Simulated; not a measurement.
**Simulated STM of Al(111)-c(4x2)-Si, fcc site**

What would an STM show on Al(111)-c(4x2)-Si, fcc site at several biases?

Method: plane-wave DFT, PBE-D3(BJ), built-in PAW, in the first sound run; inputs show where later runs differ.

## (1) Starting point

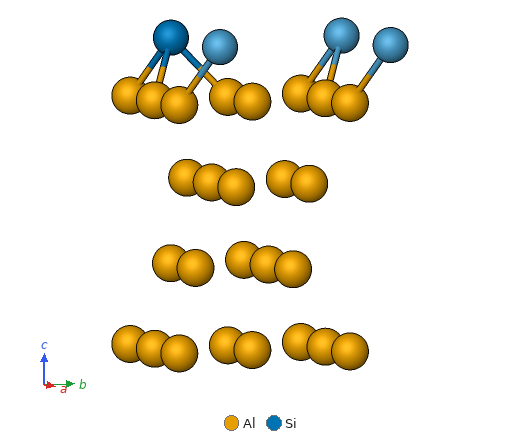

The cell as given, from the side, with the c axis up (aluminium orange, silicon blue). Some periodic images of atoms are drawn too.

The cell holds 17 atoms: 16 Al and 1 Si. Cell: a = 5.728 Å, b = 4.960 Å, c = 25.707 Å, α = 90.0°, β = 90.0°, γ = 90.0°. Vacuum lies along c.

## (2) Relaxation

The structure is relaxed first, because levels and dipoles at a surface follow the positions of the outer atoms.

input.yaml reads:

```yaml
crystal:
  lattice:
    - [5.7275649276, 0.0, 0.0]
    - [0.0, 4.9602167291, 0.0]
    - [0.0, 0.0, 25.7071254804]
  atoms:
    - { symbol: Al, position: [0.0, 0.0, 0.3306476256] }
    - { symbol: Al, position: [0.25, 0.5, 0.3306476256] }
    - { symbol: Al, position: [0.5, 0.0, 0.3306476256] }
    - { symbol: Al, position: [0.75, 0.5, 0.3306476256] }
    - { symbol: Al, position: [0.0, 0.66666667, 0.4216056205] }
    - { symbol: Al, position: [0.25, 0.16666667, 0.4216056205] }
    - { symbol: Al, position: [0.5, 0.66666667, 0.4216056205] }
    - { symbol: Al, position: [0.75, 0.16666667, 0.4216056205] }
    - { symbol: Al, position: [0.0, 0.33333333, 0.5125636155] }
    - { symbol: Al, position: [0.25, 0.83333333, 0.5125636155] }
    - { symbol: Al, position: [0.5, 0.33333333, 0.5125636155] }
    - { symbol: Al, position: [0.75, 0.83333333, 0.5125636155] }
    - { symbol: Al, position: [0.0, 0.0, 0.6035216105] }
    - { symbol: Al, position: [0.25, 0.5, 0.6035216105] }
    - { symbol: Al, position: [0.5, 0.0, 0.6035216105] }
    - { symbol: Al, position: [0.75, 0.5, 0.6035216105] }
    - { symbol: Si, position: [0.25, 0.1666666667, 0.6693523744] }
kpoints:
  mp_grid: { grid: [5, 6, 1] }
hamiltonian:
  xc: pbe
  dispersion: d3bj
scf:
  occupations: { method: fermi_dirac, width: 0.1 }
  convergence: { dr2_threshold: 1.0e-08 }
efield:
  axis: 3
  dipole_correction: true
  ramp_position: 0.97
  ramp_width: 0.06
relax:
  f_tol: 0.015
  max_steps: 90
  constraints: [{ sites: [0, 1, 2, 3, 4, 5, 6, 7] }]
output:
  write_potential: true
  write_density: true
  volumetric_format: npy
```

On the command line:

```console
$ dft run input.yaml --threads 2 --pin off --max-ram 3072MiB --backend cpu --events-out ev --progress --plain --runs-dir out
```

Numbers of over 12 decimals in the logs are rounded to 6 here.

The program printed:

```text
Engine: dft, x86_64-unknown-linux-gnu
Pseudopotentials: kind: paw
Pseudopotential: Al, paw, valence charge 3, recommended cutoff 420 eV (normal), Al.paw
Pseudopotential: Si, paw, valence charge 4, recommended cutoff 420 eV (normal), Si.paw
Functional definition: PBE
  parameter kappa = 0.804
  parameter beta = 0.066725
  exchange = pbe_x(kappa = kappa, mu = beta*pi^2/3)
  correlation = pbe_c(beta = beta)
Crystal: 17 atoms, lattice volume = 730.338 Å³
Basis set: ecut = 420 eV, 14347 PW (Γ), exchange–correlation on 80×72×360 points (8 copies of the dense FFT grid, shifted against one another)
Bands: 43, of which v1, the nominal top of the filled ones, is band 26 counted from 1 (25 counted from 0)
Symmetry: 2 space group operations
Space group: Pm (ITA 6), of the structure as read, at distance tolerance 9.0e-5 Å
k-points: 12 of 30 (time reversal used)
Non-local potential: Al, projectors of the file, l = 0: 2, l = 1: 2, l = 2: 1
Non-local potential: Si, projectors of the file, l = 0: 2, l = 1: 2, l = 2: 2
PAW form: soft (Blöchl's): semilocal exchange-correlation on the pseudo side does not see the compensation charge
PAW one-centre angular grid: Al, 110 points (default); XC on 64 Gauss nodes
PAW one-centre angular grid: Si, 110 points (default); XC on 64 Gauss nodes
Initial density: superposition of atomic densities (neutral atoms: chi_scale 0, normalization atom), corrected by the library's trained network
Initial wavefunctions: pseudopotential atomic-orbital guess
Functional: x = pbe(κ = 0.804, μ = 0.219515), c = pbe(β = 0.066725)
SCF iter   1: F=—  HF=-9236.552134 eV  |F-HF|=—  |Δ(HF+E_count)|=         —  Δρ=1.46e-3  dr2=1.47e-1  ethr=1.77e-3  p=-0.117 e·Å  D=-2.89e-2 V/Å  ΔV_dip=0.74 eV  dr2_dipole=5.95e-2  V_vac-E_F(+/−)=4.69/3.94 eV  ⟨swp⟩=9.1  Hψ=3174  notcnv=0  defer=9
efield: sawtooth ramp at fractional position 0.9700 (set: `efield.ramp_position`, or a place that a band, a saddle search or an elastic batch's reference lends), width 0.0600; the density the first Hamiltonian is built on has a dipole p = -0.117 e·Å; the dipole correction subtracts the counter field D = -2.89e-2 V/Å, which shifts the + side's vacuum level by +0.74 eV against the − side's; the planar-averaged density in the ramp window peaks in size at 9.0e-6 e/Å³
preconditioner: auto → LDOS  [metal: Δε(μ)=0.042 eV  Ē_g=6.331 eV  σ=0.100 eV  W_gap=0.10  n_scr=74 (ndim 8)  ℏωp=9.9 eV  f_vac=0.505  D(μ)=8.44/eV (n_scr^D=34)  β→1.0]
SCF iter   2: F=—  HF=-9236.549970 eV  |F-HF|=—  |Δ(HF+E_count)|=   2.16e-3  Δρ=5.02e-4  dr2=8.08e-3  ethr=2.83e-4  p=-0.118 e·Å  D=-2.93e-2 V/Å  ΔV_dip=0.75 eV  dr2_dipole=1.25e-3  V_vac-E_F(+/−)=4.75/4.00 eV  ⟨swp⟩=3.3  Hψ=771  notcnv=0  defer=12
SCF iter   3: F=—  HF=-9236.550282 eV  |F-HF|=—  |Δ(HF+E_count)|=   3.11e-4  Δρ=1.92e-4  dr2=9.00e-4  ethr=1.55e-5  p=-0.123 e·Å  D=-3.05e-2 V/Å  ΔV_dip=0.78 eV  dr2_dipole=9.54e-5  V_vac-E_F(+/−)=4.76/3.97 eV  ⟨swp⟩=2.2  Hψ=806  notcnv=0  defer=12
SCF iter   4: F=—  HF=-9236.550203 eV  |F-HF|=—  |Δ(HF+E_count)|=   7.90e-5  Δρ=4.35e-5  dr2=5.37e-5  ethr=1.73e-6  p=-0.124 e·Å  D=-3.08e-2 V/Å  ΔV_dip=0.79 eV  dr2_dipole=8.41e-6  V_vac-E_F(+/−)=4.76/3.97 eV  ⟨swp⟩=2.3  Hψ=896  notcnv=0  defer=12
SCF iter   5: F=—  HF=-9236.550794 eV  |F-HF|=—  |Δ(HF+E_count)|=   5.92e-4  Δρ=1.11e-5  dr2=3.37e-6  ethr=1.03e-7  p=-0.125 e·Å  D=-3.10e-2 V/Å  ΔV_dip=0.80 eV  dr2_dipole=4.66e-7  V_vac-E_F(+/−)=4.76/3.96 eV  ⟨swp⟩=2.4  Hψ=896  notcnv=0  defer=12
SCF iter   6: F=—  HF=-9236.550790 eV  |F-HF|=—  |Δ(HF+E_count)|=   4.80e-6  Δρ=3.61e-6  dr2=2.73e-7  ethr=6.47e-9  p=-0.126 e·Å  D=-3.11e-2 V/Å  ΔV_dip=0.80 eV  dr2_dipole=1.63e-8  V_vac-E_F(+/−)=4.76/3.96 eV  ⟨swp⟩=3.2  Hψ=898  notcnv=0  defer=12
SCF iter   7: F=—  HF=-9236.550790 eV  |F-HF|=—  |Δ(HF+E_count)|=   1.19e-7  Δρ=1.26e-6  dr2=2.85e-8  ethr=5.24e-10  p=-0.126 e·Å  D=-3.12e-2 V/Å  ΔV_dip=0.80 eV  dr2_dipole=6.91e-10  V_vac-E_F(+/−)=4.76/3.96 eV  ⟨swp⟩=2.6  Hψ=967  notcnv=0  defer=12
SCF iter   8: F=-9236.550790 eV  HF=-9236.550790 eV  |F-HF|=7.26e-9  |Δ(HF+E_count)|=   4.80e-8  Δρ=4.00e-7  dr2=2.64e-9  ethr=1.92e-11  p=-0.126 e·Å  D=-3.12e-2 V/Å  ΔV_dip=0.80 eV  dr2_dipole=4.55e-12  V_vac-E_F(+/−)=4.76/3.96 eV  ⟨swp⟩=10.8  Hψ=3585  notcnv=0
SCF 1 converged in 8 iterations: F = -9236.550790 eV  dr2 = 2.64e-9
  greatest PAW one-centre occupation: 0.707 electrons in one spin orbital (limit 2), on the Si atom at site 16 (counted from 0), in its partial waves of l = 0
relax step   1: F+E_penalty+E_count = -9236.55078978 eV  Δ(F+E_penalty+E_count) = +0.000e0 eV  max|allowed force component| = 1.385e0 eV/Å  Δτ_max = 0.0000 Å  (8 SCF iters, accepted)
Initial density: handed on by an earlier stage of this run
Initial wavefunctions: those handed on with the density
iter 1 solved again at ethr=1.53e-3 eV; its pass at ethr=3.10e-3 eV (dr2=7.94e-1 eV) is discarded
SCF iter   1: F=—  HF=-9236.813905 eV  |F-HF|=—  |Δ(HF+E_count)|=         —  Δρ=3.76e-3  dr2=8.20e-1  ethr=1.53e-3  p=-0.126 e·Å  D=-3.12e-2 V/Å  ΔV_dip=0.80 eV  dr2_dipole=8.25e-2  V_vac-E_F(+/−)=4.78/3.98 eV  ⟨swp⟩=1.0  Hψ=2386  notcnv=0  defer=12
efield: sawtooth ramp at fractional position 0.9700 (set: `efield.ramp_position`, or a place that a band, a saddle search or an elastic batch's reference lends), width 0.0600; the density the first Hamiltonian is built on has a dipole p = -0.126 e·Å; the dipole correction subtracts the counter field D = -3.12e-2 V/Å, which shifts the + side's vacuum level by +0.80 eV against the − side's; the planar-averaged density in the ramp window peaks in size at 2.1e-7 e/Å³
preconditioner: auto → LDOS  [metal: Δε(μ)=0.050 eV  Ē_g=6.358 eV  σ=0.100 eV  W_gap=0.12  n_scr=74 (ndim 8)  ℏωp=9.9 eV  f_vac=0.512  D(μ)=8.40/eV (n_scr^D=34)  β→1.0]
SCF iter   2: F=—  HF=-9236.746391 eV  |F-HF|=—  |Δ(HF+E_count)|=   6.75e-2  Δρ=1.16e-3  dr2=3.17e-2  ethr=1.53e-3  p=-0.136 e·Å  D=-3.36e-2 V/Å  ΔV_dip=0.86 eV  dr2_dipole=8.14e-3  V_vac-E_F(+/−)=4.79/3.92 eV  ⟨swp⟩=1.6  Hψ=570  notcnv=0  defer=12
SCF iter   3: F=—  HF=-9236.746511 eV  |F-HF|=—  |Δ(HF+E_count)|=   1.19e-4  Δρ=4.40e-4  dr2=4.61e-3  ethr=6.10e-5  p=-0.133 e·Å  D=-3.29e-2 V/Å  ΔV_dip=0.85 eV  dr2_dipole=5.85e-6  V_vac-E_F(+/−)=4.76/3.91 eV  ⟨swp⟩=2.5  Hψ=855  notcnv=0  defer=14
SCF iter   4: F=—  HF=-9236.745808 eV  |F-HF|=—  |Δ(HF+E_count)|=   7.03e-4  Δρ=1.03e-4  dr2=1.71e-4  ethr=8.87e-6  p=-0.136 e·Å  D=-3.37e-2 V/Å  ΔV_dip=0.87 eV  dr2_dipole=5.56e-9  V_vac-E_F(+/−)=4.78/3.91 eV  ⟨swp⟩=2.3  Hψ=852  notcnv=0  defer=14
[...]
SCF iter   7: F=-9236.758760 eV  HF=-9236.758760 eV  |F-HF|=1.21e-8  |Δ(HF+E_count)|=   5.75e-8  Δρ=4.47e-7  dr2=2.51e-9  ethr=1.92e-11  p=-0.137 e·Å  D=-3.40e-2 V/Å  ΔV_dip=0.87 eV  dr2_dipole=2.20e-12  V_vac-E_F(+/−)=4.78/3.90 eV  ⟨swp⟩=11.3  Hψ=3780  notcnv=0
SCF 3 converged in 7 iterations: F = -9236.758760 eV  dr2 = 2.51e-9
relax step   3: F+E_penalty+E_count = -9236.75875955 eV  Δ(F+E_penalty+E_count) = -1.249e-2 eV  max|allowed force component| = 6.249e-2 eV/Å  Δτ_max = 0.0312 Å  (7 SCF iters, accepted)
[...]
relax step   4: F+E_penalty+E_count = -9236.75964608 eV  Δ(F+E_penalty+E_count) = -8.865e-4 eV  max|allowed force component| = 2.045e-2 eV/Å  Δτ_max = 0.0397 Å  (6 SCF iters, accepted)
SCF iter   1: F=—  HF=-9236.759528 eV  |F-HF|=—  |Δ(HF+E_count)|=         —  Δρ=1.22e-4  dr2=3.13e-4  ethr=7.59e-6  p=-0.136 e·Å  D=-3.37e-2 V/Å  ΔV_dip=0.87 eV  dr2_dipole=7.45e-6  V_vac-E_F(+/−)=4.77/3.91 eV  ⟨swp⟩=2.0  Hψ=1203  notcnv=0  defer=17
efield: sawtooth ramp at fractional position 0.9700 (set: `efield.ramp_position`, or a place that a band, a saddle search or an elastic batch's reference lends), width 0.0600; the density the first Hamiltonian is built on has a dipole p = -0.136 e·Å; the dipole correction subtracts the counter field D = -3.37e-2 V/Å, which shifts the + side's vacuum level by +0.87 eV against the − side's; the planar-averaged density in the ramp window peaks in size at 1.9e-7 e/Å³
preconditioner: auto → LDOS  [metal: Δε(μ)=0.011 eV  Ē_g=6.355 eV  σ=0.100 eV  W_gap=0.03  n_scr=74 (ndim 8)  ℏωp=9.9 eV  f_vac=0.510  D(μ)=8.49/eV (n_scr^D=34)  β→1.0]
SCF iter   2: F=—  HF=-9236.759464 eV  |F-HF|=—  |Δ(HF+E_count)|=   6.38e-5  Δρ=4.03e-5  dr2=2.28e-5  ethr=6.02e-7  p=-0.136 e·Å  D=-3.38e-2 V/Å  ΔV_dip=0.87 eV  dr2_dipole=3.81e-7  V_vac-E_F(+/−)=4.77/3.91 eV  ⟨swp⟩=2.6  Hψ=993  notcnv=0  defer=17
SCF iter   3: F=—  HF=-9236.759875 eV  |F-HF|=—  |Δ(HF+E_count)|=   4.11e-4  Δρ=1.11e-5  dr2=2.81e-6  ethr=4.38e-8  p=-0.136 e·Å  D=-3.38e-2 V/Å  ΔV_dip=0.87 eV  dr2_dipole=1.97e-8  V_vac-E_F(+/−)=4.77/3.91 eV  ⟨swp⟩=2.1  Hψ=785  notcnv=0  defer=17
SCF iter   4: F=—  HF=-9236.759867 eV  |F-HF|=—  |Δ(HF+E_count)|=   8.21e-6  Δρ=2.84e-6  dr2=1.86e-7  ethr=5.40e-9  p=-0.136 e·Å  D=-3.38e-2 V/Å  ΔV_dip=0.87 eV  dr2_dipole=6.52e-9  V_vac-E_F(+/−)=4.77/3.91 eV  ⟨swp⟩=2.3  Hψ=899  notcnv=0  defer=17
SCF iter   5: F=-9236.759867 eV  HF=-9236.759867 eV  |F-HF|=1.76e-8  |Δ(HF+E_count)|=   1.10e-7  Δρ=6.66e-7  dr2=8.68e-9  ethr=1.92e-11  p=-0.136 e·Å  D=-3.38e-2 V/Å  ΔV_dip=0.87 eV  dr2_dipole=1.05e-9  V_vac-E_F(+/−)=4.77/3.91 eV  ⟨swp⟩=8.7  Hψ=3909  notcnv=0
SCF 5 converged in 5 iterations: F = -9236.759867 eV  dr2 = 8.68e-9
relax step   5: F+E_penalty+E_count = -9236.75986722 eV  Δ(F+E_penalty+E_count) = -2.211e-4 eV  max|allowed force component| = 4.249e-3 eV/Å  Δτ_max = 0.0126 Å  (5 SCF iters, accepted)
NSCF: frozen V_eff on 12 k-points
the band table was solved once a step of the walk had ended and its energy, with any forces and stress, was formed, with the checks that follow a solve (3601 applications of the Hamiltonian). They found nothing against the state; the energy, forces and stress were not computed again (output.eigenvalues in the input reference)
WARN: The output density's exchange-correlation potential varies sharply where the density is thin. Do not read a vacuum level from v_tot or v_xc, or from such a field of the output density. On a cell that repeats whose density bears no net charge and no dipole along the vacuum's axis use v_es (v_loc + v_h of the components); under efield.dipole_correction with no amplitude use v_es + v_field, which holds any externa [...]
SCF converged after 5 iterations
Free energy (F): -9236.759867 eV
Harris-Foulkes:  -9236.759867 eV  (|F-HF|=1.76e-8)
Internal energy: -9236.487017 eV  (E = F + TS)
E sigma→0 (E₀):  -9236.623442 eV
Entropy (-TS):   -0.272850 eV (-16.050 meV/atom)
Fermi energy:    0.414462 eV
Dipole field:    D = -0.033799 V/Å  (p = -0.136416 e·Å, saw-weighted, corrected)
Work function:   Φ+ = 4.7738 eV   Φ− = 3.9050 eV
Levels:          The Fermi level and band energies are counted from a zero that moves with the ramp; work functions are not
--- Per-component energies (eV) ---
  E_band       = -199.867282
  E_kinetic    = 394.093162
  E_local      = -13734.943521  (includes V_loc(G=0)·N_el)
  E_nonlocal   = 194.094572
  E_hartree    = 6754.610301
  E_xc         = -684.182629
  E_vxc        = -500.681431  (∫ρ·V_xc dr)
  E_paw        = -7989.864305  (= ΣΔE_a)
  E_vpaw       = -60.759791  (= ΣTr[D̂ρ^β])
  E_aug_tail   = -0.000027  (compensation charges beyond the density's cutoff)
  E_efield     = 0.002305  (sawtooth field / dipole correction)
  E_vefield    = -0.888644  (∫n·V_field dr)
  E_ewald      = 5834.193913
  E_disp       = -4.490788  (pairwise vdW)
  E_smearing   = -0.272850  (= −TS)
  E_closure    = 0.000000  (closes the sum)
  Σ components = -9236.759867   (vs F -9236.759867, Δ=0.00e0)
--- Forces (eV/Å), atoms counted from 1 ---
  atom   1  Al     0.03637779     0.07630134     0.11232450
  atom   2  Al     0.00000000    -0.10529756     0.13144213
  atom   3  Al    -0.03637779     0.07630134     0.11232450
  atom   4  Al     0.00000000    -0.04149028     0.11140464
  atom   5  Al    -0.03606538     0.01424069    -0.08441257
  atom   6  Al     0.00000000    -0.02705188    -0.18395506
  atom   7  Al     0.03606538     0.01424069    -0.08441257
  atom   8  Al     0.00000000    -0.00456126    -0.11571964
  atom   9  Al     0.00199676    -0.00213727     0.00402996
  atom  10  Al    -0.00000000     0.00162593    -0.00229110
  atom  11  Al    -0.00199676    -0.00213727     0.00402996
  atom  12  Al    -0.00000000    -0.00352448    -0.00271009
  atom  13  Al     0.00424923     0.00123550     0.00135172
  atom  14  Al    -0.00000000     0.00374564     0.00080667
  atom  15  Al    -0.00424923     0.00123550     0.00135172
  atom  16  Al    -0.00000000    -0.00348875    -0.00182877
  atom  17  Si     0.00000000     0.00076617    -0.00371367
  max |Σ_I F_I| component: 2.23e-5 eV/Å
--- Band table (eV; the first three rows and the last of 12) ---
  k-point 0: bands = [... 22 lower, -0.4821, -0.3197, -0.2911, 0.0507, 0.1958, 0.4204, 0.5783, 0.6539, ... 13 higher]
  k-point 1: bands = [... 22 lower, -1.0316, -0.7451, -0.2781, 0.1352, 0.2632, 0.5132, 0.7815, 0.8728, ... 13 higher]
  k-point 2: bands = [... 22 lower, -0.7772, -0.6943, -0.4471, -0.1619, 0.4928, 0.7556, 0.9771, 1.1139, ... 13 higher]
  k-point 11: bands = [... 22 lower, -0.2050, 0.3565, 0.5263, 1.1646, 1.3336, 1.7415, 1.8778, 2.1076, ... 13 higher]
--- Relaxed structure (5 steps of the walk, 5 accepted, 0 SCFs on fresh bases) ---
  F+E_penalty+E_count = -9236.75986722 eV   max|allowed force component| = 4.249e-3 eV/Å
  atoms:
    - { symbol: Al, position: [0.0, 0.0, 0.3306476256] }
    - { symbol: Al, position: [0.25, 0.500000, 0.3306476256] }
    - { symbol: Al, position: [0.5, 0.0, 0.3306476256] }
    - { symbol: Al, position: [0.75, 0.500000, 0.3306476256] }
    - { symbol: Al, position: [0.0, 0.666667, 0.4216056205] }
    - { symbol: Al, position: [0.25, 0.16666667, 0.4216056205] }
    - { symbol: Al, position: [0.5, 0.666667, 0.4216056205] }
    - { symbol: Al, position: [0.75, 0.16666667, 0.4216056205] }
    - { symbol: Al, position: [0.00208271, 0.333305, 0.508663] }
    - { symbol: Al, position: [0.25, 0.832382, 0.509560] }
    - { symbol: Al, position: [0.497917, 0.333305, 0.508663] }
    - { symbol: Al, position: [0.75, 0.831679, 0.507387] }
    - { symbol: Al, position: [-0.011918, -0.00863216, 0.598019] }
    - { symbol: Al, position: [0.25, 0.511087, 0.599785] }
    - { symbol: Al, position: [0.511918, -0.00863216, 0.598019] }
    - { symbol: Al, position: [0.75, 0.497862, 0.595475] }
    - { symbol: Si, position: [0.25, 0.154543, 0.667046] }
```

Wall time 27 s (2 threads of AMD EPYC 9R45, shared host); peak memory 1 GiB; 53 s of CPU time.

Relaxation path:

```csv
step,energy less that of the first step (eV),largest force component (eV/Å)
1,0.0000,1.3849
2,-0.1955,0.3927
3,-0.2080,0.0625
4,-0.2089,0.0204
5,-0.2091,0.0042
```

Forces are held to the 2 operations that the run works with; a distortion that breaks them can't arise in this run.

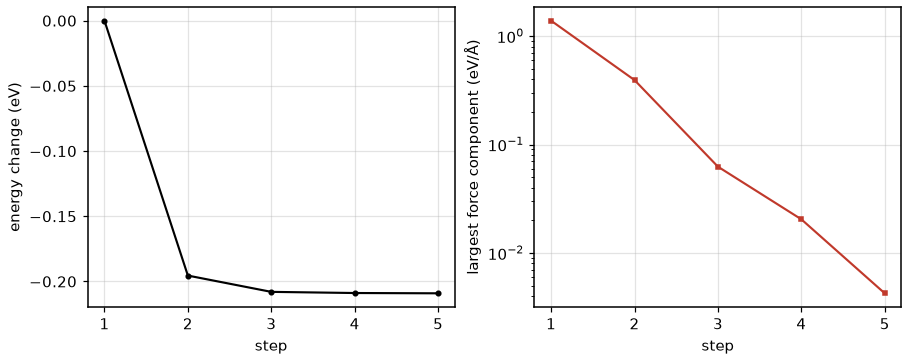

Energy and largest force along the relaxation.

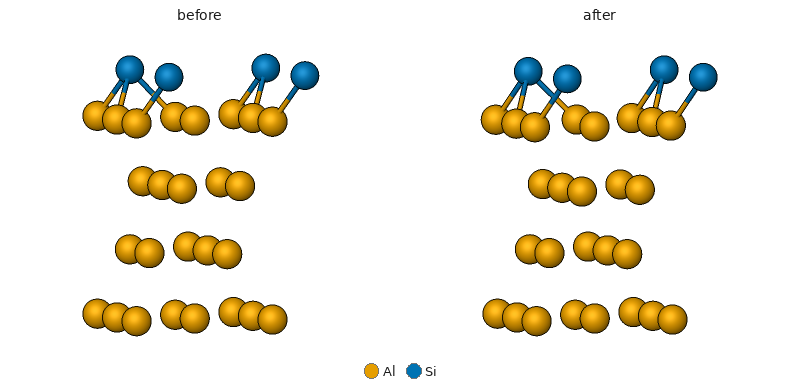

The structure before and after the relaxation, drawn at the same scale.

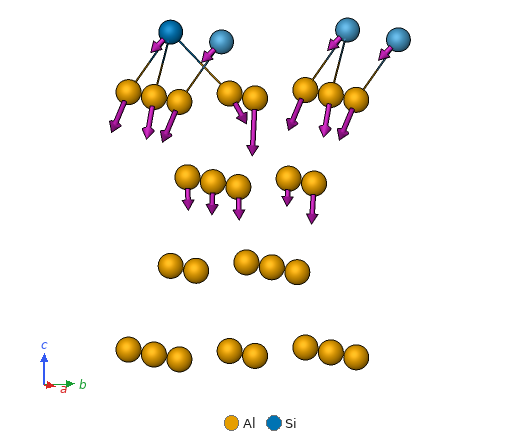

Displacements in the relaxation, exaggerated; the longest in the cell stands for 0.21 Å. Some periodic images of atoms are drawn too.

The atoms that moved most (Å):

| atom | dx | dy | dz | length |
| --- | --- | --- | --- | --- |
| Al16 | 0.000 | -0.011 | -0.207 | 0.207 |
| Al15 | 0.068 | -0.043 | -0.141 | 0.163 |
| Al13 | -0.068 | -0.043 | -0.141 | 0.163 |
| Al12 | 0.000 | -0.008 | -0.133 | 0.133 |
| Al14 | 0.000 | 0.055 | -0.096 | 0.111 |
| Al9 | 0.012 | 0.000 | -0.100 | 0.101 |
| Al11 | -0.012 | 0.000 | -0.100 | 0.101 |
| Si17 | 0.000 | -0.060 | -0.059 | 0.084 |

This step gave:

```
energy at zero smearing        : -9236.6234 eV
work function, upper face      : 4.774 eV
work function, lower face      : 3.905 eV
dipole along the normal        : -0.1364 e·Å
step between the vacuum levels : 0.8689 eV
```

The relaxation took 5 steps and lowered the energy by 0.21 eV; the largest force on the free atoms ends at 0.0042 eV/Å.

The work function of the upper face is 4.77 eV.

(Continued in part 2 of 3.)

[Logs are printed without paths, hosts, clocks, repeated set-up lines and the standing remarks that a program may print on its own settings, such as how far it seeks lower states.]

[Hosts, paths, dates, database ids (printed as entryN), source tags and the programs' standing remarks are cut or masked in the printed files.]
